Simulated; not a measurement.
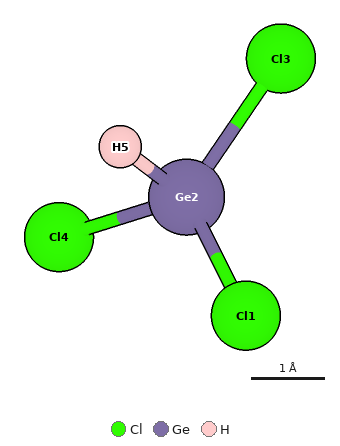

Figure 1. The structure as given in the input (ball-and-stick view, seen at a tilt; atoms are numbered from 1 in the order of the input). Sticks mark near contacts. Bond lengths as drawn: Cl–Ge 2.35 Å and Ge–H 1.56 Å.

## Run report: GeHCl₃ (charge −1), single-point calculation

GeHCl₃, charge −1, multiplicity 2, computed with CCSD(T)/def2-SVP, UHF.

The geometry was optimised with wB97X-V/def2-SVP.

Input file
```yaml
crystal:
  periodic: [false, false, false]
  atoms:
    - {symbol: Cl, position_ang: [-1.179108, 0.222198, 2.031320]}
    - {symbol: Ge, position_ang: [-0.113714, -0.155819, -0.027774]}
    - {symbol: Cl, position_ang: [1.517174, -1.839033, -0.183899]}
    - {symbol: Cl, position_ang: [-1.082198, 0.690182, -1.993453]}
    - {symbol: H, position_ang: [0.907947, 1.008973, 0.132606]}
basis:
  gaussian: {orbitals: def2-SVP}
scf: {omitted_lower_state_checks: [cluster_reference, increment]}
correlation: {method: ccsd_t, frozen_orbitals: {Cl: 5, Ge: 9, H: 0}}
magnetization: {spin_polarized: true, initial_magnetization: 1}
total_charge: -1
```

Command:
```bash
dft run molecule.yaml --threads 1 --pin off --max-ram 3480MiB --events-out events.jsonl --progress --plain --runs-dir runs
```

The program's output
```
Functional definition: HF
  name "HF"
  exchange = exact_x
  correlation = 0
these checks for a lower state are left out or cut short: cluster_reference, increment
841 factors; integrals over basis functions are off by at most 1.3e-3 eV
mean field evaluation 1: about -93983.9032 eV, gradient 1.3e1 eV
mean field evaluation 2: about -93983.9373 eV, gradient 1.3e1 eV
mean field evaluation 4: about -93985.2329 eV, gradient 1.7e0 eV
mean field evaluation 8: about -93985.2856 eV, gradient 3.5e-3 eV
mean field -93985.28561609 eV, -3453.8955408765 hartree, gradient 3.2e-6 eV, S^2 0.763571; 0 other end points of the search recorded, 0 dependent functions left out
24 core orbitals not correlated: weight in the atoms' cores, before any rotation towards them, 1.000 or more for the frozen orbitals, at most 0.000 for the correlated occupied ones
reference -93985.28561609 eV, -3453.8955408765 hartree; 19, 18 occupied and 48, 49 virtual orbitals, 841 factors
second order -16.65604873 eV of doubles, -0.00000000 eV of singles
cycle   1  -17.15760070 eV  change   -5.0e-1 eV  update   8.8e-2
cycle   2  -17.55902156 eV  change   -4.0e-1 eV  update   2.7e-2
cycle   3  -17.62357200 eV  change   -6.5e-2 eV  update   1.4e-2
cycle   4  -17.61653175 eV  change    7.0e-3 eV  update   4.0e-3
cycle   5  -17.61714230 eV  change   -6.1e-4 eV  update   1.7e-3
cycle   6  -17.61656386 eV  change    5.8e-4 eV  update   6.7e-4
cycle   7  -17.61689226 eV  change   -3.3e-4 eV  update   2.6e-4
cycle   8  -17.61702412 eV  change   -1.3e-4 eV  update   7.9e-5
cycle   9  -17.61700256 eV  change    2.2e-5 eV  update   2.8e-5
perturbative correction -0.41217030 eV, -0.0151469793 hartree
Total energy: -94003.31478895 eV, -3454.5581007586 hartree
Checks for a lower state left out: cluster_reference, increment
```

Summary

| quantity | value |
| --- | --- |
| outcome | converged |
| total energy | −3454.558101 hartree |
| SCF energy | −3453.895541 hartree |
| MP2 energy | −3454.507639 hartree |
| CCSD energy | −3454.542954 hartree |
| correlation energy | −0.662560 hartree |
| (T) correction | −0.015147 hartree |
| basis functions | 91 |
| T1 diagnostic | 0.011 |
| ⟨S²⟩ | 0.764 |
| SCF solution under orbital rotations | stable |
| hardware | 1 thread of AMD EPYC (Zen 5), 32 GiB of memory available, shared host |
| wall time | 8.4 s |
| peak memory | 0.53 GiB |
